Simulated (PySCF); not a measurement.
# C3H2N2O3: a tour of settings, part 2 of 2

PySCF 2.14.0. Atoms count from 0. Earlier steps stand in the parts before.

## Step 4: Ultraviolet spectrum: KT3/ANO-RCC-VDZP in acetonitrile

Job settings and geometry (Å):

```
{"job": {"kind": "uv", "xc": "KT3", "basis": "ANO-RCC-VDZP", "solvent": "acetonitrile", "nstates": 3, "ntriplets": 0, "tda": false, "grid": 1}, "charge": 0, "multiplicity": 1}
O      1.778984     1.042916     1.180394
C      2.092655     0.482772     0.185317
O      1.305850    -0.285834    -0.600415
C     -0.008267    -0.379740    -0.348853
N     -0.790546     0.651398     0.077100
C     -1.961192     0.106046     0.123501
O     -1.953469    -1.169170    -0.244885
N     -0.675394    -1.485859    -0.550601
H      3.099111     0.467645    -0.260554
H     -2.878848     0.574478     0.416468
```

Method: TDDFT KT3/ANO-RCC-VDZP, vertical, IEF-PCM acetonitrile (non-equilibrium linear response), core orbitals frozen in the response.

Standard output:

```text
final grid: 46264 points
cycle   1  E = -457.0217112314  dE =  1.846e+00  |g| = 1.049e+00  |ddm| = 5.098e+00
cycle   2  E = -456.1097411995  dE =  9.120e-01  |g| = 2.299e+00  |ddm| = 2.795e+00
cycle   3  E = -457.2027834784  dE = -1.093e+00  |g| = 4.322e-01  |ddm| = 2.284e+00
cycle   4  E = -457.2381509758  dE = -3.537e-02  |g| = 1.404e-01  |ddm| = 4.888e-01
cycle   5  E = -457.2418228915  dE = -3.672e-03  |g| = 3.525e-02  |ddm| = 1.328e-01
cycle   6  E = -457.2420233935  dE = -2.005e-04  |g| = 1.961e-02  |ddm| = 4.878e-02
cycle   7  E = -457.2421059175  dE = -8.252e-05  |g| = 6.142e-03  |ddm| = 2.546e-02
cycle   8  E = -457.2421140554  dE = -8.138e-06  |g| = 1.801e-03  |ddm| = 7.472e-03
cycle   9  E = -457.2421147352  dE = -6.798e-07  |g| = 4.734e-04  |ddm| = 1.980e-03
cycle  10  E = -457.2421147725  dE = -3.728e-08  |g| = 2.250e-04  |ddm| = 5.514e-04
cycle  11  E = -457.2421147766  dE = -4.112e-09  |g| = 1.860e-04  |ddm| = 3.798e-04
cycle  12  E = -457.2421147841  dE = -7.530e-09  |g| = 1.709e-05  |ddm| = 1.761e-04
cycle  13  E = -457.2421147842  dE = -4.161e-11  |g| = 1.311e-05  |ddm| = 2.577e-05
converged SCF energy = -457.2421147842

Static polarisability (au): isotropic 64.042, principal 37.082 68.167 86.876

Singlet excitations
state   eV       nm        f      main configurations
  1   5.3317    232.5   0.00228   H->L 0.54, H-1->L 0.44
  2   5.7515    215.6   0.06299   H->L+1 0.55, H-1->L 0.24, H->L 0.14
  3   5.8282    212.7   0.00629   H-1->L+1 0.42, H-2->L 0.25, H->L+1 0.19
```

Wall time 11 s (1 thread of Arm Neoverse V1, shared host); peak memory 0.55 GiB.

The orbitals next to the gap, with their largest atomic shares:

```
orbital     eV                      atoms
 HOMO−3  -8.48  N4 40 %, C5 15 %, O6 14 %
 HOMO−2  -7.93  N7 26 %, N4 22 %, O0 22 %
 HOMO−1  -7.39  O0 24 %, N7 20 %, N4 17 %
   HOMO  -7.23  O0 25 %, N7 24 %, C5 11 %
   LUMO  -2.04  C1 21 %, N7 18 %, C5 14 %
 LUMO+1  -1.56  C1 25 %, C5 22 %, O0 15 %
 LUMO+2   0.07  C3 27 %, N4 21 %, N7 13 %
```

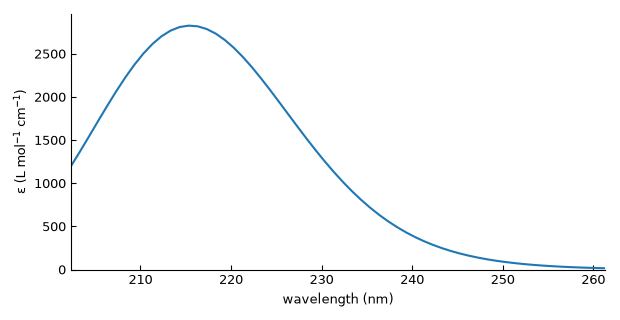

Absorption spectrum: each of the 3 states is a Gaussian band of 0.4 eV half-width at 1/e. Beyond the last state computed it falls off for lack of states.

Ground-state properties from the same run:

```
           property  computed
  dipole moment (D)      1.30
polarisability (Å³)      9.49
 HOMO–LUMO gap (eV)      5.19
      −ε(HOMO) (eV)      7.23
```

## Step 5: TDDFT and polarisability: HSE06/pcJ-1

Same as in step 4 but for these lines:

```diff
@@ -1,2 +1,2 @@
-{"job": {"kind": "uv", "xc": "KT3", "basis": "ANO-RCC-VDZP", "solvent": "acetonitrile", "nstates": 3, "ntriplets": 0, "tda": false, "grid": 1}, "charge": 0, "multiplicity": 1}
+{"job": {"kind": "uv", "xc": "HSE06", "basis": "pcJ-1", "nstates": 3, "ntriplets": 5, "tda": false, "scf": {"level_shift": 0.1}}, "charge": 0, "multiplicity": 1}
 O      1.778984     1.042916     1.180394
```

With the program's defaults for keys left out, this is: TDDFT HSE06/pcJ-1, vertical, gas phase, core orbitals frozen in the response.

Standard output:

```text
final grid: 99976 points
cycle   1  E = -449.9830623346  dE =  1.971e+00  |g| = 1.039e+00  |ddm| = 3.068e+00
cycle   2  E = -449.7009863648  dE =  2.821e-01  |g| = 1.659e+00  |ddm| = 1.439e+00
cycle   3  E = -450.1776505663  dE = -4.767e-01  |g| = 2.557e-01  |ddm| = 8.228e-01
cycle   4  E = -450.1887438216  dE = -1.109e-02  |g| = 8.176e-02  |ddm| = 1.632e-01
cycle   5  E = -450.1898163677  dE = -1.073e-03  |g| = 1.094e-02  |ddm| = 4.193e-02
cycle   6  E = -450.1898319393  dE = -1.557e-05  |g| = 6.154e-03  |ddm| = 9.745e-03
cycle   7  E = -450.1898389302  dE = -6.991e-06  |g| = 2.296e-03  |ddm| = 3.939e-03
cycle   8  E = -450.1898394125  dE = -4.822e-07  |g| = 7.593e-04  |ddm| = 1.228e-03
cycle   9  E = -450.1898395222  dE = -1.097e-07  |g| = 1.965e-04  |ddm| = 5.134e-04
cycle  10  E = -450.1898395290  dE = -6.826e-09  |g| = 7.415e-05  |ddm| = 1.450e-04
cycle  11  E = -450.1898395298  dE = -7.462e-10  |g| = 3.013e-05  |ddm| = 4.115e-05
level shift removed, Fock matrix diagonalised once more
converged SCF energy = -450.1898395298

Static polarisability (au): isotropic 47.195, principal 28.266 48.511 64.807

Singlet excitations
state   eV       nm        f      main configurations
  1   5.6441    219.7   0.00314   H-1->L 0.34, H-1->L+1 0.20, H->L 0.17
  2   6.0441    205.1   0.00770   H-2->L 0.38, H-1->L 0.34, H-1->L+1 0.19
  3   6.6985    185.1   0.05843   H->L 0.63, H-1->L+1 0.13, H-2->L 0.10

Triplet excitations (Tamm-Dancoff, eV): 4.5456 5.0723 5.4852 5.8437 6.0655
```

Wall time 44 s (1 thread of Arm Neoverse V1, shared host); peak memory 1.1 GiB.

This run: HOMO -8.25 eV, LUMO -1.64 eV; lowest singlet 5.64 eV.

## Step 6: Nuclear shieldings: KT2/pcSseg-1 in acetonitrile

Same as in step 5 but for these lines:

```diff
@@ -1,2 +1,2 @@
-{"job": {"kind": "uv", "xc": "HSE06", "basis": "pcJ-1", "nstates": 3, "ntriplets": 5, "tda": false, "scf": {"level_shift": 0.1}}, "charge": 0, "multiplicity": 1}
+{"job": {"kind": "nmr", "xc": "KT2", "basis": "pcSseg-1", "solvent": "acetonitrile", "pop": true}, "charge": 0, "multiplicity": 1}
 O      1.778984     1.042916     1.180394
```

Level: GIAO KT2/pcSseg-1 NMR shielding, non-relativistic, IEF-PCM acetonitrile.

Standard output:

```text
coarse grid: 9880 points
cycle   1  E = -457.3698126951  dE =  1.832e+00  |g| = 1.072e+00  |ddm| = 3.121e+00
cycle   2  E = -456.5351578583  dE =  8.347e-01  |g| = 2.243e+00  |ddm| = 2.088e+00
cycle   3  E = -457.5380904117  dE = -1.003e+00  |g| = 4.535e-01  |ddm| = 1.720e+00
cycle   4  E = -457.5745201103  dE = -3.643e-02  |g| = 1.555e-01  |ddm| = 3.528e-01
cycle   5  E = -457.5786724188  dE = -4.152e-03  |g| = 3.433e-02  |ddm| = 9.888e-02
cycle   6  E = -457.5788282316  dE = -1.558e-04  |g| = 2.158e-02  |ddm| = 3.534e-02
cycle   7  E = -457.5789268287  dE = -9.860e-05  |g| = 6.202e-03  |ddm| = 1.792e-02
cycle   8  E = -457.5789346542  dE = -7.825e-06  |g| = 1.979e-03  |ddm| = 5.341e-03
final grid: 99976 points
cycle   9  E = -457.6751412991  dE = -3.380e-04  |g| = 1.376e-02  |ddm| = 5.391e-02
cycle  10  E = -457.6751311253  dE =  1.017e-05  |g| = 1.526e-02  |ddm| = 2.388e-02
cycle  11  E = -457.6751758678  dE = -4.474e-05  |g| = 6.018e-03  |ddm| = 1.376e-02
cycle  12  E = -457.6751827083  dE = -6.841e-06  |g| = 1.203e-03  |ddm| = 4.052e-03
cycle  13  E = -457.6751829359  dE = -2.275e-07  |g| = 5.126e-04  |ddm| = 9.685e-04
cycle  14  E = -457.6751829876  dE = -5.173e-08  |g| = 9.891e-05  |ddm| = 3.194e-04
cycle  15  E = -457.6751829885  dE = -8.962e-10  |g| = 6.918e-05  |ddm| = 1.007e-04
cycle  16  E = -457.6751829895  dE = -1.018e-09  |g| = 1.423e-05  |ddm| = 5.048e-05
cycle  17  E = -457.6751829896  dE = -3.718e-11  |g| = 3.823e-06  |ddm| = 1.013e-05
converged SCF energy = -457.6751829896

GIAO shielding tensors (ppm)
atom      isotropic    diamagn.    paramagn.     s11        s22        s33       span
  0 O      -82.271     402.936    -485.207   -348.894   -178.414    280.495    629.389
  1 C       33.286     244.342    -211.056    -66.010     69.539     96.328    162.337
  2 O      103.530     400.236    -296.705    -38.221    135.745    213.067    251.288
  3 C       18.152     251.407    -233.255    -58.236     47.841     64.852    123.088
  4 N       12.720     330.166    -317.446   -128.245    -36.452    202.857    331.102
  5 C       23.371     254.697    -231.326    -40.937     18.965     92.085    133.021
  6 O      -49.615     399.477    -449.092   -191.850    -81.367    124.371    316.221
  7 N      -71.980     324.825    -396.805   -244.733    -71.266    100.059    344.792
  8 H       23.192      24.973      -1.781     18.567     23.269     27.740      9.173
  9 H       22.697      28.319      -5.622     19.934     23.423     24.734      4.799
```

Run time: 11 s. Hardware: 1 thread of Arm Neoverse V1, shared host; peak memory 0.64 GiB.

This run: σ C3 18.2, C5 23.4, C1 33.3, O0 -82.3, H9 22.70, H8 23.19 ppm.

## Step 7: Comparing the runs: NMR shifts

Isotropic shieldings (ppm) of some atoms, chosen among heavy atoms and hydrogens apart, with basis size and wall time:

```
                         run     H8     H9      O0     O6     O2      N7     N4  functions   time
               PBE0/pcSseg-0  24.14  24.32  -181.6  -78.3  117.6  -128.1  -20.6         76  6.4 s
KT2/pcSseg-1 in acetonitrile  23.19  22.70   -82.3  -49.6  103.5   -72.0   12.7        146   11 s
```

## Step 8: Run by run: electronic excitations

Excitations and ground-state properties, with basis size and wall time:

```
                             run  lowest singlet (eV)  brightest (eV)      f  gap (eV)  α (Å³)  μ (D)  functions  time
KT3/ANO-RCC-VDZP in acetonitrile                 5.33            5.75  0.063      5.19    9.49   1.30        122  11 s
                     HSE06/pcJ-1                 5.64            6.70  0.058      6.61    6.99   1.09        236  44 s
```

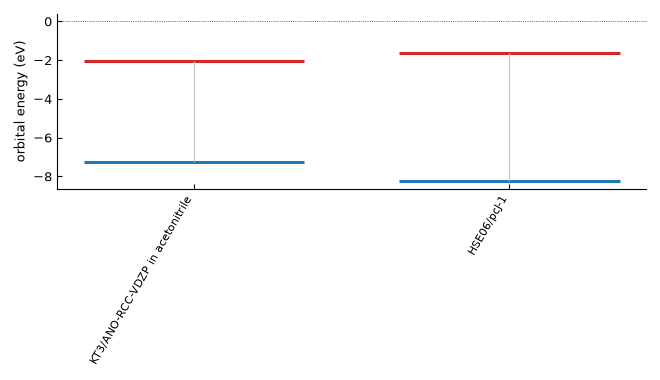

HOMO (blue) and LUMO (red) run by run.

## Step 9: Outcome

The summary covers parts 1 to 2.

| quantity | value |
| --- | --- |
| 13C shifts against TMS (PBE0/pcSseg-0) | 189.0, 185.0, 167.7 ppm |
| 1H shifts against TMS (PBE0/pcSseg-0) | 9.15, 8.98 ppm |
| 17O shifts against H2O (PBE0/pcSseg-0) | 522.2, 418.9, 223.0 ppm |
| 15N shifts against NH3 (PBE0/pcSseg-0) | 397.2, 289.7 ppm |
| largest coupling of the table (PBE0/6-311G**) | 1J(C,H) C1–H8, 220.4 Hz |
| lowest singlet (KT3/ANO-RCC-VDZP) | 5.33 eV (233 nm), f = 0.002 |
| brightest single state of those computed | state 2, 5.75 eV, f = 0.063 |
| range of the shielding of O0 | -181.6 to -82.3 ppm |
| range of the lowest singlet | 5.33 to 5.64 eV |

In words: Single values in the summary come from the first run of each kind that ended normally (PBE0/pcSseg-0; PBE0/6-311G**; KT3/ANO-RCC-VDZP), which need not be the best level. At PBE0/pcSseg-0: The widest tensor belongs to O0: span 855 ppm, with a paramagnetic part of -582 ppm. NICS(1)zz of -27 ppm above the planar ring from C3 marks a diatropic (aromatic) ring current. Of the pairs tabulated at PBE0/6-311G**, C1–H8 couples most strongly (220.4 Hz; Fermi contact 219.7 Hz). Couplings across rotatable bonds belong to this one conformer; where others are populated, the observed values are averages. The lowest singlet, at 5.33 eV, is HOMO→LUMO 0.54, HOMO−1→LUMO 0.44 and is weak; of the 3 states computed, the strongest absorption comes from state 2 at 5.75 eV. Across the 2 runs the shielding of O0 moves most, between -181.6 (PBE0/pcSseg-0) and -82.3 ppm (KT2/pcSseg-1 in acetonitrile). The lowest singlet runs from 5.33 eV (KT3/ANO-RCC-VDZP in acetonitrile) to 5.64 eV (HSE06/pcJ-1), while the orbital gap spans 5.19 to 6.61 eV. The lowest state need not be the same one in every run. Couplings from bases without tight functions are rough.
